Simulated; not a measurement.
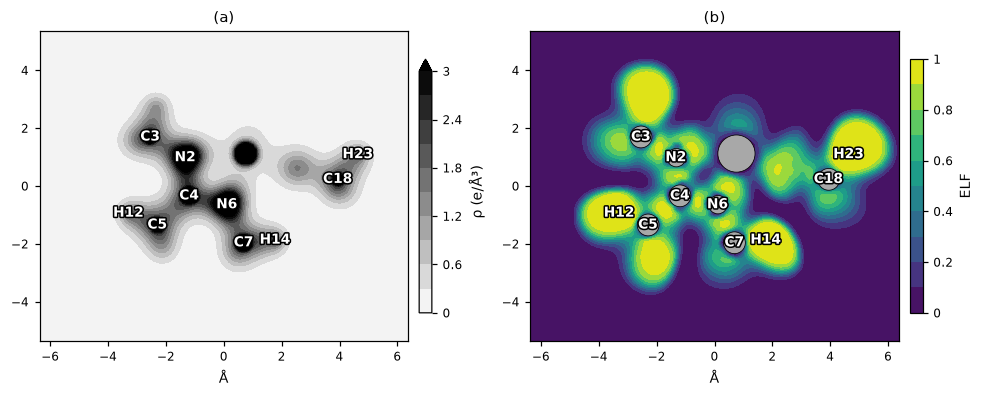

*C8H18N4Si (Si(amdMe)2). (a) electron density; (b) electron localisation function on the plane of atoms C4, N6 and C7. Grey discs cover the atomic cores in the ELF map.*

Geometry: PBE-D4/def2-SVP.

These are results of RKS PBE0-D4/def2-TZVP, not measurements.

```xyz
31

Si   -0.7315   -0.9562   -0.0006
N    -0.2788   -0.4220    1.9924
C    -0.8643   -0.4342    3.3059
C     0.9911   -0.7115    1.7317
C     2.0916   -0.9339    2.7295
N     1.1235   -0.8991    0.4039
C     2.3432   -1.1737   -0.3025
H    -0.6630   -1.3658    3.8867
H    -1.9660   -0.3470    3.2134
H    -0.5227    0.4237    3.9322
H     2.2465   -2.0212    2.9037
H     1.8593   -0.4619    3.7023
H     3.0518   -0.5241    2.3584
H     2.1075   -1.3066   -1.3753
H     2.8592   -2.0978    0.0495
H     3.0752   -0.3358   -0.2308
N    -0.3329   -0.3775   -1.9926
C    -0.1868   -0.9431   -3.3067
C    -0.9451    0.7720   -1.7314
C    -1.4476    1.7761   -2.7291
N    -1.1618    0.8494   -0.4037
C    -1.7499    1.9525    0.3031
H    -1.1322   -0.9720   -3.8992
H     0.1646   -1.9909   -3.2140
H     0.5699   -0.4008   -3.9217
H    -2.5348    1.6324   -2.9135
H    -0.9222    1.6838   -3.6979
H    -1.3153    2.8096   -2.3526
H    -1.8098    1.6918    1.3767
H    -2.7800    2.2017   -0.0446
H    -1.1388    2.8819    0.2269
```

> Describe what can be read from this map.

- The section cuts through N, C and H sites.
- C–N (1.33 Å): ρ at the midpoint is about 2.5 e/Å³; the ELF peaks at about 0.90 between the atoms, as expected for a covalent bond.
- C–C (1.50 Å): the density is about 1.8 e/Å³ at the midpoint; the ELF peaks at about 0.95 between the atoms: localised, covalent bonding.
- C–H (1.11 Å): ρ at the midpoint is about 1.9 e/Å³; the ELF climbs to about 1 towards the hydrogen, as it does in any bond to H; an ordinary covalent bond to hydrogen.
- C–N (1.44 Å): ρ is about 2 e/Å³ halfway; the ELF peaks at about 0.90 between the atoms, as expected for a covalent bond.

The PBE0-D4/def2-TZVP single point behind this (31 atoms in its input) took 6.5 s (wall time) on one NVIDIA H100 GPU, with 2 threads of AMD EPYC 7R13. The command was `dft run in.yaml --threads 2 --pin off --events-out ev --progress --plain --max-ram 32768MiB --backend cuda --devices 0, --max-vram 18GiB`. The host and GPU were shared, so the time is rough. The program was a development build.
